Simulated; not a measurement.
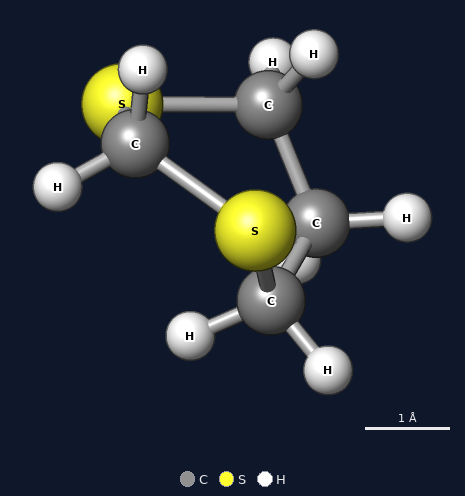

*The structure as given in the input (ball-and-stick view, seen at a tilt).*

Bond lengths as drawn: C–C 1.53 Å, C–H 1.09 Å and C–S 1.80 to 1.81 Å.

# Single-point calculation, with input and output: C4H8S2 (charge +1)

- system: C4H8S2 (1,3-dithiane), charge +1, multiplicity 2
- method: CCSD/6-31G, UHF

The geometry is that of the parent species in another charge or spin state. The geometry comes from this level: PBE0-D4/def2-TZVP.

Input file
```yaml
crystal:
  periodic: [false, false, false]
  atoms:
    - {symbol: C, position_ang: [0.200700, 1.300440, 0.332340]}
    - {symbol: C, position_ang: [-0.573850, 0.859700, -0.905910]}
    - {symbol: S, position_ang: [0.162040, -0.585950, -1.695790]}
    - {symbol: C, position_ang: [-0.284080, -1.847070, -0.472420]}
    - {symbol: S, position_ang: [-0.446170, -1.239960, 1.227590]}
    - {symbol: C, position_ang: [0.725270, 0.130620, 1.159440]}
    - {symbol: H, position_ang: [-0.457220, 1.922660, 0.947630]}
    - {symbol: H, position_ang: [1.051620, 1.921570, 0.034450]}
    - {symbol: H, position_ang: [-0.586050, 1.643760, -1.664650]}
    - {symbol: H, position_ang: [-1.610780, 0.626060, -0.660090]}
    - {symbol: H, position_ang: [0.491120, -2.613000, -0.533970]}
    - {symbol: H, position_ang: [-1.244620, -2.301280, -0.722250]}
    - {symbol: H, position_ang: [0.903460, 0.426390, 2.194490]}
    - {symbol: H, position_ang: [1.668560, -0.243920, 0.759150]}
basis:
  gaussian: {orbitals: 6-31G}
total_charge: 1
magnetization: {spin_polarized: true, initial_magnetization: 1}
correlation: {method: ccsd, frozen_orbitals: {C: 1, H: 0, S: 5}}
scf: {omitted_lower_state_checks: [cluster_reference, increment]}
```

Hardware: 1 thread of Arm Neoverse V2, 112 GiB of memory available, shared host.

Run as:
```bash
dft run run.yaml --threads 1 --pin off --max-ram 3480MiB --events-out events.jsonl --progress --plain --runs-dir runs
```

Output
```
Functional definition: HF
  name "HF"
  exchange = exact_x
  correlation = 0
these checks for a lower state are left out or cut short: cluster_reference, increment
1044 factors; integrals over basis functions are off by at most 1.7e-4 eV
mean field evaluation 1: about -25867.2228 eV, gradient 2.0e1 eV
mean field evaluation 2: about -25867.2231 eV, gradient 2.0e1 eV
mean field evaluation 4: about -25869.6527 eV, gradient 2.4e0 eV
mean field evaluation 8: about -25869.7353 eV, gradient 1.6e-1 eV
mean field evaluation 16: about -25869.7377 eV, gradient 4.5e-3 eV
mean field evaluation 32: about -25870.1610 eV, gradient 1.7e-6 eV
mean field -25870.16228627 eV, -950.7109285947 hartree, gradient 2.2e-6 eV, S^2 0.760258; 3 other end points of the search recorded, 0 dependent functions left out
14 core orbitals not correlated: weight in the atoms' cores, before any rotation towards them, 1.000 or more for the frozen orbitals, at most 0.000 for the correlated occupied ones
reference -25870.16228627 eV, -950.7109285947 hartree; 18, 17 occupied and 46, 47 virtual orbitals, 1044 factors
second order -12.41942236 eV of doubles, -0.00000000 eV of singles
cycle   1  -13.41478473 eV  change    -1.0e0 eV  update   1.1e-1
cycle   2  -13.96950705 eV  change   -5.5e-1 eV  update   4.2e-2
cycle   3  -14.07689315 eV  change   -1.1e-1 eV  update   3.1e-2
cycle   4  -14.10729971 eV  change   -3.0e-2 eV  update   2.5e-2
cycle   5  -14.11420320 eV  change   -6.9e-3 eV  update   2.3e-2
cycle   6  -14.15618253 eV  change   -4.2e-2 eV  update   2.1e-2
cycle   7  -14.19654073 eV  change   -4.0e-2 eV  update   1.5e-2
cycle   8  -14.21281535 eV  change   -1.6e-2 eV  update   6.5e-3
cycle   9  -14.22145951 eV  change   -8.6e-3 eV  update   2.8e-3
cycle  10  -14.22171444 eV  change   -2.5e-4 eV  update   1.1e-3
cycle  11  -14.22106238 eV  change    6.5e-4 eV  update   5.6e-4
cycle  12  -14.22190037 eV  change   -8.4e-4 eV  update   2.9e-4
cycle  13  -14.22155466 eV  change    3.5e-4 eV  update   1.2e-4
cycle  14  -14.22140876 eV  change    1.5e-4 eV  update   6.8e-5
cycle  15  -14.22141061 eV  change   -1.9e-6 eV  update   3.3e-5
Total energy: -25884.38369688 eV, -951.2335557950 hartree
Checks for a lower state left out: cluster_reference, increment
```

Summary

| quantity | value |
| --- | --- |
| outcome | converged |
| total energy | −951.233556 hartree |
| SCF energy | −950.710929 hartree |
| MP2 energy | −951.167334 hartree |
| CCSD energy | −951.233556 hartree |
| correlation energy | −0.522627 hartree |
| basis functions | 78 |
| T1 diagnostic | 0.070 |
| ⟨S²⟩ | 0.760 |
| SCF solution under orbital rotations | stable |
| wall time | 26 s |
| peak memory | 0.48 GiB |
